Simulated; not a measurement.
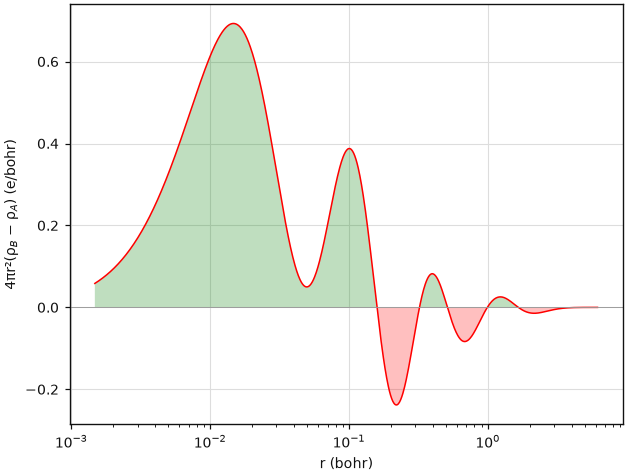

The Se³⁺ ion in [Ar] 3d10 4s2 4p1 (open shells shared over both j by 2j + 1) was computed with two values of the speed of light (atomic units): c = 205.554; c = 685.18. Method: Dirac Kohn-Sham, PBE, spin-unpolarised, spherical densities, point nucleus; computed with the in-house radial solver.

The plot shows the radial density of run B less that of run A; on the logarithmic r axis, areas aren't charges.

Assign A and B and describe the change of the density.

A is c = 685.18; B is c = 205.554. B holds 0.063 electrons more than A where the difference is positive (most at r = 0.015 bohr) and 0.063 electrons fewer where it is negative (most at r = 0.22 bohr), with no net change.

Of two timed runs behind this, the shorter took 0.11 s of wall time and the longer 0.12 s, on one thread (processor not recorded).
